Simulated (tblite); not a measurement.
# Run report: C₆H₁₃BO₂Si, geometry relaxation (part 1 of 4)

The run: geometry relaxation of C₆H₁₃BO₂Si. Method and program: GFN2-xTB geometry optimisation, gas phase (tblite 0.8.0).

It belongs to a series of runs on one base structure; here: H on Si replaced by COOCH3.

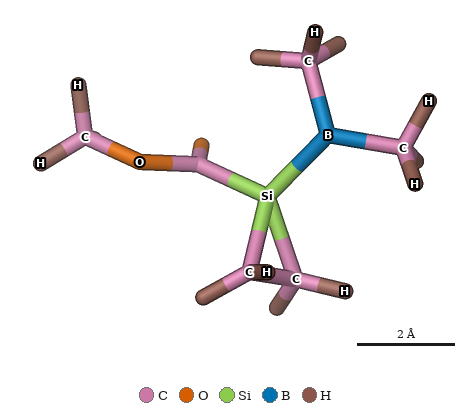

*The starting structure (stick view, seen at a tilt).*

Input file:
```
{"job": {"kind": "relax", "xc": "GFN2-xTB", "basis": "xTB"}, "charge": 0, "multiplicity": 1}
C      3.749100    -0.573600     0.190700
O      2.452800     0.003700     0.477300
C      1.465000    -0.138000    -0.473000
O      1.713600    -0.733500    -1.559100
Si    -0.180500     0.595200    -0.082100
B     -1.575600    -0.601200     0.537200
C     -1.112300    -2.122700     0.734700
C     -3.072400    -0.441400     0.023100
C     -0.695200     2.211600    -0.804200
C     -0.073400     2.325400     0.587400
H      4.563000     0.071300     0.556400
H      3.851600    -0.721200    -0.901100
H      3.823900    -1.568400     0.682800
H     -1.484700    -2.561900     1.674600
H     -0.011100    -2.202700     0.684300
H     -1.489600    -2.654300    -0.151500
H     -3.063900    -0.365200    -1.070300
H     -3.631200    -1.394100     0.256800
H     -3.524400     0.411000     0.552500
H     -0.100500     2.660000    -1.637000
H     -1.793000     2.460300    -0.764400
H      0.892400     2.870000     0.560400
H     -0.708400     2.496900     1.480200
```

The first line tells a small driver script what to run in tblite; the rest is the geometry in Å.

Launched with:
```bash
OMP_NUM_THREADS=1 python <driver script> task.json out
```

What the program printed:
```
step      E/eV     max force
  0    -828.47221    4.821
  1    -828.81574    4.469
  2    -829.01915    1.101
  3    -829.11472    0.882
  4    -829.19811    0.538
  5    -829.23623    0.521
  6    -829.28854    0.447
  7    -829.30875    0.387
  8    -829.33262    0.346
  9    -829.35437    0.432
 10    -829.37608    0.344
 11    -829.39030    0.258
 12    -829.39864    0.226
 13    -829.40524    0.208
 14    -829.41278    0.233
 15    -829.41997    0.198
 16    -829.42598    0.138
 17    -829.43043    0.115
 18    -829.43352    0.116
 19    -829.43580    0.103
 20    -829.43789    0.103
 21    -829.43997    0.105
 22    -829.44200    0.097
 23    -829.44388    0.092
 24    -829.44566    0.098
 25    -829.44737    0.099
 26    -829.44883    0.089
 27    -829.45001    0.075
 28    -829.45109    0.077
 29    -829.45231    0.093
 30    -829.45378    0.120
 31    -829.45549    0.102
 32    -829.45725    0.102
 33    -829.45892    0.116
 34    -829.46053    0.107
 35    -829.46209    0.114
 36    -829.46359    0.092
 37    -829.46516    0.101
 38    -829.46695    0.101
 39    -829.46905    0.136
 40    -829.47116    0.132
 41    -829.47289    0.090
 42    -829.47438    0.081
 43    -829.47578    0.107
 44    -829.47707    0.094
 45    -829.47832    0.081
 46    -829.47954    0.074
 47    -829.48072    0.091
 48    -829.48187    0.088
 49    -829.48285    0.064
 50    -829.48363    0.070
 51    -829.48441    0.081
 52    -829.48529    0.103
 53    -829.48614    0.084
 54    -829.48674    0.070
 55    -829.48729    0.056
 56    -829.48786    0.072
 57    -829.48900    0.083
 58    -829.48963    0.062
 59    -829.49047    0.048
 60    -829.49107    0.066
 61    -829.49171    0.072
 62    -829.49230    0.056
 63    -829.49289    0.058
 64    -829.49345    0.064
 65    -829.49403    0.071
 66    -829.49464    0.066
 67    -829.49539    0.064
 68    -829.49642    0.071
 69    -829.49797    0.106
 70    -829.50020    0.145
 71    -829.50299    0.154
 72    -829.50589    0.119
 73    -829.50871    0.123
 74    -829.51205    0.137
 75    -829.50860    0.867
 76    -829.51922    0.257
 77    -829.52322    0.221
 78    -829.52827    0.856
 79    -829.53594    0.164
 80    -829.54104    0.169
 81    -829.55257    0.893
 82    -829.56435    0.172
 83    -829.57269    0.197
 84    -829.57672    0.300
 85    -829.58194    0.229
 86    -829.58691    0.337
 87    -829.59034    0.154
 88    -829.59267    0.315
 89    -829.59499    0.232
 90    -829.59803    0.146
 91    -829.60085    0.130
 92    -829.60448    0.181
 93    -829.60699    0.106
 94    -829.60867    0.081
 95    -829.61007    0.081
 96    -829.61091    0.341
 97    -829.61259    0.104
 98    -829.61385    0.073
 99    -829.61586    0.096
100    -829.61752    0.098
101    -829.61901    0.103
102    -829.61999    0.052
103    -829.62063    0.048
104    -829.62124    0.057
105    -829.62179    0.050
106    -829.62218    0.043
107    -829.62244    0.044
108    -829.62268    0.032
109    -829.62294    0.029
110    -829.62316    0.028
111    -829.62334    0.045
112    -829.62352    0.034
113    -829.62377    0.051
114    -829.62411    0.035
115    -829.62444    0.037
116    -829.62472    0.036
117    -829.62498    0.039
118    -829.62530    0.040
119    -829.62571    0.039
120    -829.62620    0.048
121    -829.62674    0.051
122    -829.62733    0.050
123    -829.62800    0.063
124    -829.62867    0.054
125    -829.62927    0.075
126    -829.62979    0.052
127    -829.63030    0.047
128    -829.63074    0.048
129    -829.63122    0.047
130    -829.63174    0.051
131    -829.63231    0.054
132    -829.63284    0.042
133    -829.63322    0.038
134    -829.63347    0.030
135    -829.63369    0.030
136    -829.63394    0.033
137    -829.63417    0.034
138    -829.63436    0.024
139    -829.63449    0.022
140    -829.63459    0.022
141    -829.63471    0.020
142    -829.63482    0.019
143    -829.63494    0.028
144    -829.63508    0.036
145    -829.63528    0.039
146    -829.63555    0.035
147    -829.63593    0.039
148    -829.63638    0.041
149    -829.63684    0.046
150    -829.63727    0.056
151    -829.63764    0.057
152    -829.63799    0.045
153    -829.63829    0.034
154    -829.63848    0.034
155    -829.63863    0.029
156    -829.63875    0.027
157    -829.63896    0.040
158    -829.63911    0.027
159    -829.63935    0.027
160    -829.63960    0.025
161    -829.63979    0.025
162    -829.63998    0.029
163    -829.64013    0.024
164    -829.64022    0.017
165    -829.64027    0.017
166    -829.64031    0.015
167    -829.64036    0.015
168    -829.64042    0.020
169    -829.64048    0.021
170    -829.64053    0.016
171    -829.64058    0.012
172    -829.64061    0.012
173    -829.64064    0.013
174    -829.64067    0.014
175    -829.64072    0.015
176    -829.64078    0.022
177    -829.64086    0.024
178    -829.64096    0.023
179    -829.64108    0.031
180    -829.64123    0.034
181    -829.64137    0.027
182    -829.64145    0.023
183    -829.64149    0.021
184    -829.64153    0.025
185    -829.64157    0.020
186    -829.64160    0.018
187    -829.64163    0.013
188    -829.64165    0.014
189    -829.64168    0.015
190    -829.64172    0.015
191    -829.64177    0.015
192    -829.64181    0.014
193    -829.64187    0.014
194    -829.64194    0.016
195    -829.64203    0.018
196    -829.64212    0.021
197    -829.64220    0.018
198    -829.64225    0.014
199    -829.64229    0.011
200    -829.64232    0.011
201    -829.64233    0.011
202    -829.64235    0.009
```

Trajectory as extended XYZ (Å, eV, eV/Å), 35 of the 203 frames kept, from step=0 to step=202:
```
23
Properties=species:S:1:pos:R:3:forces:R:3 step=0 energy=-828.47221
C     3.7491   -0.5736    0.1907   -0.2880  -0.3730  -0.1170
O     2.4528    0.0037    0.4773   -0.3170  -0.3360  -0.9590
C     1.4650   -0.1380   -0.4730    3.4480  -1.9390  -2.7550
O     1.7136   -0.7335   -1.5591   -0.8030   1.5050   2.9760
Si   -0.1805    0.5952   -0.0821   -1.0860  -1.2280   1.1850
B    -1.5756   -0.6012    0.5372    0.3930  -1.0010  -1.3670
C    -1.1123   -2.1227    0.7347    0.3890   0.5650   0.0850
C    -3.0724   -0.4414    0.0231   -0.0330  -0.9840   1.1160
C    -0.6952    2.2116   -0.8042   -1.0910   1.7090  -0.5350
C    -0.0734    2.3254    0.5874    0.7950   1.0150   0.6330
H     4.5630    0.0713    0.5564   -0.6050  -0.0440  -0.0310
H     3.8516   -0.7212   -0.9011   -0.1080   0.1080   0.4300
H     3.8239   -1.5684    0.6828   -0.1150   0.5710  -0.2110
H    -1.4847   -2.5619    1.6746    0.1890  -0.1190  -0.6540
H    -0.0111   -2.2027    0.6843   -0.5210  -0.2290   0.3470
H    -1.4896   -2.6543   -0.1515   -0.0370  -0.1440   0.6120
H    -3.0639   -0.3652   -1.0703   -0.2040   0.4650   0.4800
H    -3.6312   -1.3941    0.2568    0.1660   1.1820  -0.1550
H    -3.5244    0.4110    0.5525   -0.2770  -0.3290  -0.7890
H    -0.1005    2.6600   -1.6370   -0.8940  -0.1930   0.8580
H    -1.7930    2.4603   -0.7644    1.3040  -0.2620  -0.6550
H     0.8924    2.8700    0.5604   -0.8260  -0.3990   0.4920
H    -0.7084    2.4969    1.4802    0.5220   0.4590  -0.9860
23
Properties=species:S:1:pos:R:3:forces:R:3 step=6 energy=-829.28854
C     3.7429   -0.5906    0.1784   -0.0490   0.0480   0.0420
O     2.4672   -0.0093    0.4354   -0.0880   0.0130  -0.1570
C     1.5379   -0.1413   -0.5277    0.0550   0.0970   0.2730
O     1.7350   -0.7512   -1.5467    0.0440  -0.1730  -0.3450
Si   -0.1611    0.5790   -0.0086   -0.0940   0.0910  -0.0970
B    -1.5439   -0.6837    0.3945   -0.0380  -0.0150   0.2170
C    -1.0820   -2.1364    0.7252    0.0070  -0.1750  -0.0730
C    -3.0638   -0.4739    0.0716   -0.1600   0.0100  -0.0900
C    -0.7008    2.2449   -0.7664   -0.0220   0.0330  -0.2490
C    -0.0540    2.3599    0.5965   -0.0210   0.1480   0.1720
H     4.4980    0.0886    0.5663    0.0180   0.0210   0.0180
H     3.8556   -0.7243   -0.8997    0.0780  -0.0530   0.0310
H     3.8117   -1.5562    0.6840   -0.0030   0.0180  -0.0340
H    -1.4816   -2.5855    1.6287   -0.0740   0.0560   0.1080
H    -0.0029   -2.2505    0.7379    0.0480  -0.2050   0.0300
H    -1.4928   -2.7219   -0.0923    0.1420  -0.4100  -0.1070
H    -3.0955   -0.3067   -1.0016   -0.1020  -0.0460  -0.2610
H    -3.6841   -1.3439    0.2798   -0.0130   0.0410   0.0650
H    -3.5634    0.3956    0.4822    0.1030   0.1350   0.2300
H    -0.1685    2.6829   -1.5918    0.1850   0.1010  -0.0770
H    -1.7572    2.4689   -0.8414    0.0560  -0.0680   0.1410
H     0.8931    2.8703    0.6324    0.0660   0.0370   0.0420
H    -0.6947    2.6122    1.4192   -0.1380   0.2960   0.1190
23
Properties=species:S:1:pos:R:3:forces:R:3 step=12 energy=-829.39864
C     3.7400   -0.5839    0.1765   -0.0160   0.0100  -0.0070
O     2.4610   -0.0016    0.3986   -0.1070   0.0500   0.0160
C     1.5340   -0.1457   -0.5594   -0.1130   0.0570   0.0590
O     1.7376   -0.7657   -1.5768   -0.1500   0.0820   0.0370
Si   -0.1768    0.5981   -0.0019    0.0280  -0.0150   0.0160
B    -1.5456   -0.7289    0.3739    0.1040   0.0040  -0.2010
C    -1.0795   -2.2041    0.6982   -0.0220   0.0110   0.0000
C    -3.0771   -0.4671    0.0601    0.0740  -0.0710   0.0490
C    -0.6691    2.2760   -0.7723   -0.0240  -0.0720  -0.0660
C    -0.0713    2.4058    0.6166    0.0600  -0.0970   0.0580
H     4.4791    0.1028    0.5784    0.0710   0.0170   0.0190
H     3.8872   -0.7395   -0.8917    0.0460   0.0290  -0.0850
H     3.8017   -1.5472    0.6829   -0.0200  -0.0230   0.0790
H    -1.5032   -2.5755    1.6301   -0.0870  -0.0110   0.0150
H    -0.0011   -2.3381    0.7671   -0.0110   0.0470  -0.0160
H    -1.4355   -2.8796   -0.0805   -0.0270  -0.0320   0.0300
H    -3.1516   -0.3050   -1.0193   -0.0380  -0.0190   0.0810
H    -3.7194   -1.3102    0.3052   -0.0180  -0.0200  -0.0080
H    -3.5235    0.4156    0.5176    0.2020   0.0160   0.0100
H    -0.1362    2.7283   -1.5951    0.0620   0.0130   0.0510
H    -1.7325    2.4587   -0.8352    0.0190   0.0880  -0.0230
H     0.8983    2.8792    0.6756    0.0090  -0.0160  -0.0410
H    -0.7211    2.7547    1.4073   -0.0440  -0.0470  -0.0730
23
Properties=species:S:1:pos:R:3:forces:R:3 step=18 energy=-829.43352
C     3.7325   -0.5748    0.1742    0.0190   0.0040  -0.0010
O     2.4519    0.0121    0.3908    0.0170   0.0510   0.0150
C     1.5098   -0.1277   -0.5492   -0.0080  -0.0020  -0.0930
O     1.6770   -0.7409   -1.5785    0.0510   0.0220   0.0830
Si   -0.1891    0.5995    0.0008   -0.0460  -0.0420   0.0120
B    -1.5293   -0.7665    0.3161   -0.0320  -0.0160   0.0290
C    -1.0838   -2.2326    0.6875    0.0150  -0.0100  -0.0220
C    -3.0602   -0.4833    0.0609    0.0240   0.0090  -0.0390
C    -0.6539    2.2739   -0.7820    0.0330   0.0880   0.0680
C    -0.0713    2.3992    0.6219   -0.0460   0.0210  -0.0680
H     4.4796    0.1033    0.5814   -0.0190   0.0480   0.0130
H     3.9036   -0.7303   -0.8922   -0.0620  -0.0070  -0.0150
H     3.7850   -1.5312    0.6971   -0.0220  -0.0290  -0.0180
H    -1.5385   -2.5618    1.6239    0.0300   0.0180  -0.0330
H    -0.0066   -2.3553    0.7763    0.0030  -0.0540   0.0460
H    -1.4265   -2.9436   -0.0654   -0.0210   0.0120   0.0060
H    -3.1868   -0.3112   -1.0094   -0.0270   0.0330  -0.0120
H    -3.7264   -1.3029    0.3235    0.0210   0.0400   0.0760
H    -3.4215    0.4242    0.5440    0.0260  -0.0490  -0.0010
H    -0.0967    2.7429   -1.5792    0.0130  -0.0540  -0.0220
H    -1.7114    2.4894   -0.8445    0.0250   0.0390  -0.0860
H     0.9012    2.8697    0.6772   -0.0360  -0.0500   0.0460
H    -0.7434    2.7749    1.3808    0.0410  -0.0730   0.0150
23
Properties=species:S:1:pos:R:3:forces:R:3 step=24 energy=-829.44566
C     3.7242   -0.5639    0.1740   -0.0430   0.0310  -0.0030
O     2.4476    0.0396    0.3891    0.0350  -0.0120   0.0210
C     1.5027   -0.1086   -0.5493    0.0690  -0.0330  -0.0140
O     1.6776   -0.7342   -1.5688    0.0110  -0.0070  -0.0170
Si   -0.2042    0.5992   -0.0049    0.0410  -0.0180  -0.0860
B    -1.5208   -0.7842    0.2963   -0.0180  -0.0340  -0.0090
C    -1.0803   -2.2475    0.6797   -0.0060  -0.0180   0.0300
C    -3.0495   -0.4892    0.0548   -0.0210   0.0340   0.0450
C    -0.6456    2.2865   -0.7878    0.0260  -0.0290  -0.0050
C    -0.0791    2.3926    0.6208   -0.0190   0.0140  -0.0110
H     4.4715    0.1162    0.5834   -0.0320  -0.0560  -0.0430
H     3.8844   -0.7260   -0.8953   -0.0210   0.0410   0.0550
H     3.7676   -1.5265    0.6930   -0.0300   0.0910  -0.0220
H    -1.5464   -2.5534    1.6169   -0.0180  -0.0140   0.0190
H    -0.0070   -2.3860    0.7932   -0.0010  -0.0120  -0.0390
H    -1.4306   -2.9672   -0.0614    0.0200   0.0160   0.0000
H    -3.2154   -0.3039   -1.0082   -0.0070  -0.0320   0.0400
H    -3.7225   -1.2879    0.3576    0.0040  -0.0260  -0.0250
H    -3.3696    0.4206    0.5577   -0.0310   0.0620   0.0110
H    -0.0635    2.7261   -1.5842    0.0400  -0.0090   0.0210
H    -1.6955    2.5251   -0.8849    0.0250   0.0160  -0.0050
H     0.8980    2.8458    0.6980    0.0150  -0.0030   0.0260
H    -0.7484    2.7537    1.3862   -0.0400  -0.0020   0.0120
23
Properties=species:S:1:pos:R:3:forces:R:3 step=30 energy=-829.45378
C     3.7106   -0.5459    0.1742    0.0090   0.0050   0.0050
O     2.4415    0.0620    0.3908   -0.0160   0.0150  -0.0560
C     1.5097   -0.1029   -0.5582   -0.0320   0.0170   0.0340
O     1.6997   -0.7376   -1.5690    0.0300  -0.0240  -0.0460
Si   -0.2069    0.5886   -0.0370   -0.0280   0.0510   0.0340
B    -1.5191   -0.7965    0.2840    0.0130   0.0370   0.0330
C    -1.0821   -2.2594    0.6829   -0.0210   0.0280  -0.0250
C    -3.0498   -0.4831    0.0713   -0.0010  -0.0320   0.0060
C    -0.6276    2.2909   -0.7954    0.0020  -0.0400  -0.0820
C    -0.0874    2.3800    0.6198    0.0410  -0.0920   0.0650
H     4.4700    0.1204    0.5755    0.0100   0.0270   0.0200
H     3.8603   -0.7051   -0.8953    0.0220  -0.0060  -0.0020
H     3.7417   -1.5062    0.6921    0.0190  -0.0090   0.0040
H    -1.5556   -2.5582    1.6197    0.0230  -0.0170  -0.0170
H    -0.0089   -2.4089    0.7905   -0.0320   0.0360   0.0070
H    -1.4312   -2.9763   -0.0604   -0.0260  -0.0190  -0.0040
H    -3.2346   -0.3093   -0.9898    0.0150   0.0120  -0.0020
H    -3.7195   -1.2831    0.3786   -0.0280   0.0320   0.0550
H    -3.3539    0.4369    0.5698   -0.0210  -0.0470   0.0030
H    -0.0183    2.7134   -1.5790    0.0580   0.0580  -0.0060
H    -1.6685    2.5532   -0.9180    0.0010  -0.0130   0.0020
H     0.8912    2.8250    0.7252    0.0060  -0.0040   0.0070
H    -0.7660    2.7293    1.3837   -0.0450  -0.0150  -0.0340
```

Run time: the GFN2-xTB geometry optimisation behind this (23 atoms in its input) took 3.8 s on one thread of Arm Neoverse N1, with a peak memory of 0.19 GiB. The host was shared with other jobs, which can slow a run.
